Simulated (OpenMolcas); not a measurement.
**doublet GeO+: ROMP2/def2-SVPD**

We compute the energy of doublet GeO+. 

Program for the calculation: OpenMolcas 26.06.

### 1 Starting point

GeO+: 2 atoms, total charge +1, spin state doublet. As SMILES of the parent species, `[O]=[Ge]`. Geometry: a GFN2-xTB relaxation, a rough one for these elements and not checked as a minimum. That shape belongs to the parent species and isn't relaxed for this state.

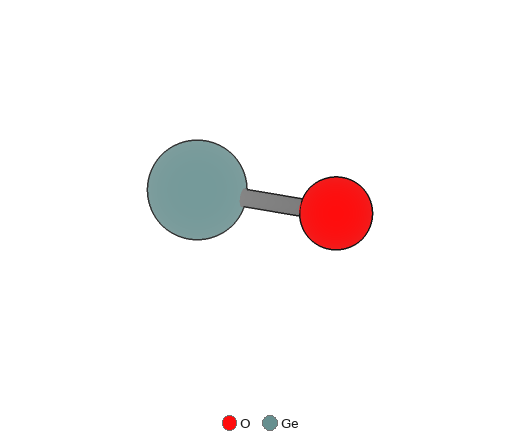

Viewed from a chosen angle; oxygen red, germanium teal.

### 2 The energy at ROMP2/def2-SVPD

Contents of job.inp:

```
* GeO ROMP2
>>> EXPORT MOLCAS_PRINT=2

&GATEWAY
 BasLib=$CurrDir
 Coord
 2
 bohr
 O      0.00000000     0.00000000     0.00000000
 Ge     0.00000000     0.00000000     2.97913434
 Basis=def2-SVPD
 Group=NoSym

&SEWARD

&SCF
 UHF
 Charge=1
 Spin=2
 PrOrbitals=0

&RASSCF
 FileOrb=$Project.UnaOrb
 Spin=2
 Nactel=1 0 0
 Inactive=19
 Ras2=1
 OutOrbitals=Canonical
 OrbListing=Nothing

&CASPT2
 IPEA=0.0
 Frozen=10
```

The basis set def2-SVPD is read from a file made from the Basis Set Exchange's data (not shown).

Run with:

```bash
$ export MOLCAS_MEM=1860
$ pymolcas job.inp > job.log
```

The program printed:

```text
--- Start Module: gateway ---

                                              &GATEWAY

                       available to each process: 1.9 GB of memory, 1 thread

 Basis Set     1 Label: O.DEF2-SVPD
 Basis set is read from library:.
 basistype.tbl is not found

 Basis Set     2 Label: GE.DEF2-SVPD
 Basis set is read from library:.
 basistype.tbl is not found

++    Symmetry information:
      ---------------------

                    Character Table for C1

                             E
                    a        1  x, y, xy, Rz, z, xz, Ry, yz, Rx, I
--

++    Basis set information:
      ----------------------

      Basis set label: O.DEF2-SVPD.........

      Electronic valence basis set:
      ------------------
      Associated Effective Charge   8.000000 au
      Associated Actual Charge      8.000000 au
      Nuclear Model: Point charge

      Shell  nPrim  nBasis  Cartesian Spherical Contaminant
         s       8       4        X
         p       5       3        X
         d       2       2                 X

      Basis set label: GE.DEF2-SVPD.........

      Electronic valence basis set:
      ------------------
      Associated Effective Charge  32.000000 au
      Associated Actual Charge     32.000000 au
      Nuclear Model: Point charge

      Shell  nPrim  nBasis  Cartesian Spherical Contaminant
         s      15       6        X
         p      10       4        X
         d       7       4                 X
--

++    Molecular structure info:
      -------------------------

                    ************************************************
                    **** Cartesian Coordinates / bohr, angstrom ****
                    ************************************************

[... 54 lines left out ...]
      Nuclear repulsion energy =   85.93100236
[... 42 lines left out ...]
                               UHF SCF        iterations: Energy and convergence statistics
[... 35 lines left out ...]
 *                                             SCF/KS-DFT Program, Final results                                             *
[... 38 lines left out ...]
      Title: Natural orbitals
[... 86 lines left out ...]
      Nuclear repulsion energy =   85.93100236
[... 67 lines left out ...]
                                         RASSCF iterations: Energy and convergence statistics
[... 18 lines left out ...]
      Note: transformation to natural orbitals
[... 3 lines left out ...]
      energy=   -2149.521551
[... 3 lines left out ...]
      Natural orbitals and occupation numbers for root  1
[... 6 lines left out ...]
++    Final optimization conditions:
[... 13 lines left out ...]
      Final state energy(ies):
[... 3 lines left out ...]
      Von Neumann Entropy (Root   1) =  0.50000
[... 58 lines left out ...]
      Natural orbitals for root   1 are written to the RASORB.1 file
[... 12 lines left out ...]
 ###    WARNING: User changed nr of frozen orbitals.                         ###
[... 59 lines left out ...]
 Compute H0 matrices for state    1
[... 25 lines left out ...]
  FINAL CASPT2 RESULT:

      Reference energy:       -2149.5215511438
      E2 (Non-variational):      -0.3698892299
      E2 (Variational):          -0.3698892272
      Total energy:           -2149.8914403710
      Residual norm:              0.0000001203
      Reference weight:           0.89285

      Contributions to the CASPT2 correlation energy
      Active & Virtual Only:         -0.0000000058
      One Inactive Excited:          -0.0639206433
      Two Inactive Excited:          -0.3059685808

++ Denominators, etc.
--------------------------------------------------------------------------------------------------------------
 Report on small energy denominators, large coefficients, and large energy contributions.
CASE  SYMM ACTIVE-MIX  NON-ACTIVE INDICES          DENOMINATOR     RHS VALUE       COEFFICIENT     CONTRIBUTION
VJTU     1  Mu1.0001  In1.017                       0.25651982      0.00000141     -0.03660698     -0.00000005
VJTU     1  Mu1.0001  In1.018                       0.24798951      0.00000000      0.00000000      0.00000000
VJTU     1  Mu1.0001  In1.019                       0.24798951     -0.00000000     -0.00000000      0.00000000
[... 18 lines of this table left out ...]
BJAIM    1  Se1.048 In1.018 Se1.048 In1.019         4.09345814     -0.12209239      0.02982622     -0.00364155
--

   (Skipping property calculation,
    use PROP keyword to activate)
--

  Total CASPT2 energies:
::    CASPT2 Root  1     Total energy:  -2149.89144037

  A NEW JOBIPH FILE NAMED 'JOBMIX' IS PREPARED.
********************************************************************************
--- Stop Module: caspt2 /rc=_RC_ALL_IS_WELL_ ---

.##################.
.# Happy landing! #.
.##################.

    Timing: Wall=3.51 User=2.89 System=0.62
```

Wall time 3.9 s (1 thread of Arm Neoverse V2, shared host); peak memory 0.4 GiB.

### 3 Results

Level: ROMP2/def2-SVPD, 10 core orbitals frozen.

```
    quantity           value
total energy  -2149.89144 Eh
```
